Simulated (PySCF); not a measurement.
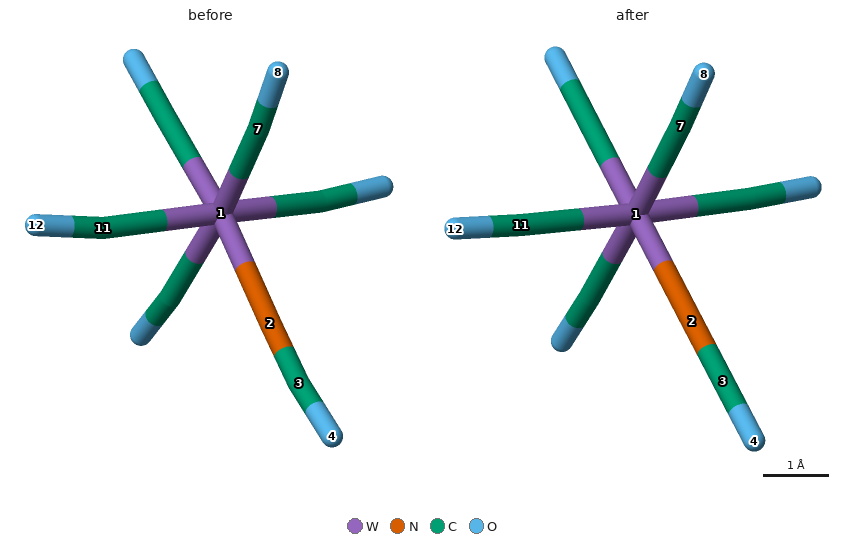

The structure of WC₆NO₆ (charge −1) before (left) and after (right) a relaxation, at one scale.

The picture is a stick view, seen from a free direction.

The start comes from GFN2-xTB. Its atoms were then displaced at random by about 0.03 Å.

The calculation used PBE0-D3(BJ)/def2-SVP geometry optimisation, gas phase in PySCF 2.14.0, density-fitted response routines. 

**Describe what moved and what it gained.**

The largest move after the best rigid fit is that of a C atom, 0.12 Å. By element the largest moves are C 0.12 Å, W 0.11 Å, O 0.10 Å, N 0.04 Å. Near-neighbour distances that change, for instance: C–W 1.898 → 2.060 Å, C–W 1.966 → 2.060 Å, C–N 1.153 → 1.188 Å, C–O 1.135 → 1.164 Å. Bond angles that change, for instance: N–C–O 170.1° → 179.9°, W–C–O 169.9° → 176.8°, C–W–C 96.3° → 89.9°. Over 8 geometry steps the energy falls by 18.2 kcal/mol.

Limits of the set-up: the basis has no diffuse functions, which an anion needs.

Run time: the PBE0-D3(BJ)/def2-SVP geometry optimisation behind this (14 atoms in its input) took 7.7 min (wall time) on one thread of Intel Xeon Platinum 8259CL, with a peak memory of 1.2 GiB. The host was shared with other jobs, which can slow a run.
